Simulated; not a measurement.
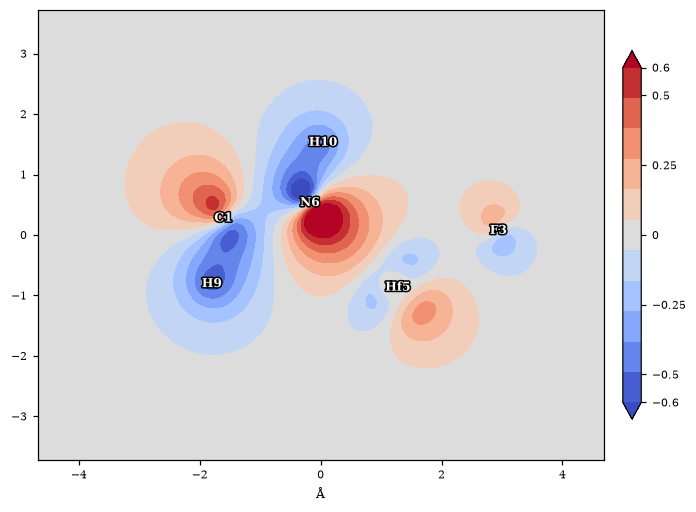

Figure. CH$_{4}$F$_{3}$HfN. The HOMO−1 on the plane of atoms F3, Hf5 and N6 (values in Å⁻³ᐟ²; the overall sign is arbitrary).

Geometry: PBE0-D4/def2-SVP; core potentials replace the inner electrons of Hf.

Method: isolated molecule in a Gaussian basis; Kohn-Sham density functional theory, functional PBE0.

Input

```
crystal:
  periodic: [false, false, false]
  atoms:
    - symbol: C
      position_ang: [0.337617, -1.335488, 0.665873]
    - symbol: F
      position_ang: [-2.070206, 0.501378, -1.594881]
    - symbol: F
      position_ang: [0.588632, 2.193137, -2.200908]
    - symbol: F
      position_ang: [-0.875624, 2.243311, 0.654061]
    - symbol: Hf
      position_ang: [-0.429438, 1.218096, -0.905259]
    - symbol: N
      position_ang: [0.709128, -0.330548, -0.310105]
    - symbol: H
      position_ang: [1.011810, -1.345570, 1.540530]
    - symbol: H
      position_ang: [0.318466, -2.353716, 0.238623]
    - symbol: H
      position_ang: [-0.676391, -1.139739, 1.054376]
    - symbol: H
      position_ang: [1.643287, -0.488366, -0.684587]
basis:
  gaussian:
    orbitals: def2-SVPD
output: {forces: true, orbitals: {seedname: orbitals}}
hamiltonian:
  xc: {name: PBE0}
```

Command:

```sh
dft run input.yaml --threads 2 --pin off --max-ram 5220MiB --events-out events.jsonl --progress --plain --runs-dir runs
```

Where does this orbital lie, and at what energy?

By Hirshfeld shares it lies mainly on N6 (about 35 %), C1 (about 20 %), Hf5 (about 10 %), H9 (about 10 %) and H10 (about 5 %). Its energy is −10.06 eV.

Timing: the run behind this (10 atoms in its input) needed 7.5 s of wall time on 2 threads of Arm Neoverse V2. The host was shared, so the time is rough. The program was a development build.
